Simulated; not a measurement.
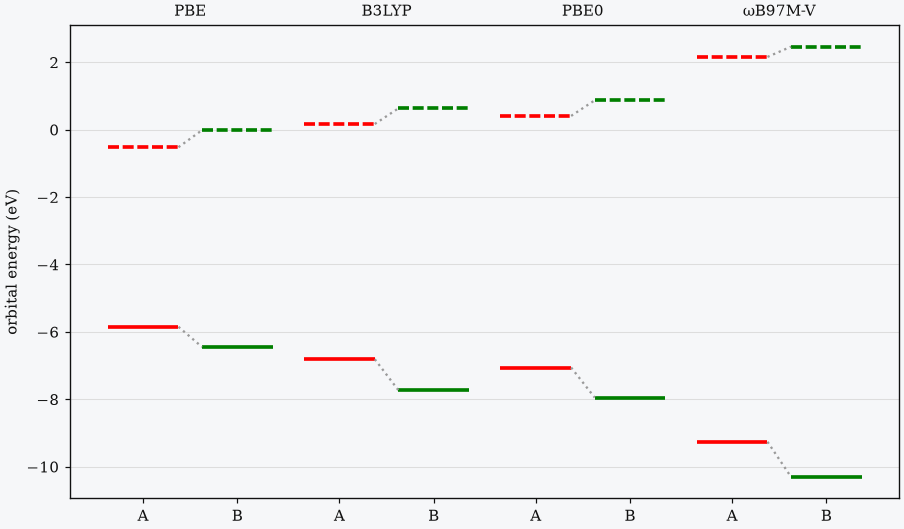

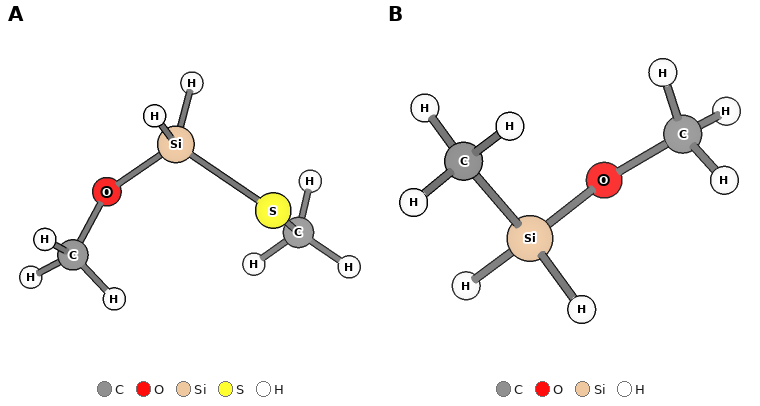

One change: A, C₂H₈OSSi (SMILES CO[SiH2]SC), becomes B, C₂H₈OSi (SMILES CO[SiH2]C). CH₃S (bound through S) on Si is replaced by CH₃. HOMO (solid) and LUMO (dashed) computed in def2-TZVPP at PBE0-D4/def2-TZVP geometries, both minima by their frequencies, gas phase. Empty levels above zero depend strongly on the basis.

What does the change do to HOMO and LUMO?

Answer. PBE: the HOMO falls by 0.60 eV, the LUMO rises by 0.50 eV, and the separation goes from 5.33 to 6.43 eV. B3LYP: the HOMO falls by 0.92 eV, the LUMO rises by 0.46 eV, and the separation goes from 6.98 to 8.36 eV. PBE0: the HOMO falls by 0.89 eV, the LUMO rises by 0.46 eV, and the separation goes from 7.47 to 8.82 eV. ωB97M-V: the HOMO falls by 1.04 eV, the LUMO rises by 0.30 eV, and the separation goes from 11.42 to 12.77 eV.

Do the functionals agree on the effect?

Answer. They agree on the direction for both levels; the HOMO shift lies between −1.04 and −0.60 eV and the LUMO shift between 0.30 and 0.50 eV, while the separations themselves differ by up to 6.3 eV between functionals.

Known limits of this run: one conformer of each flexible molecule.
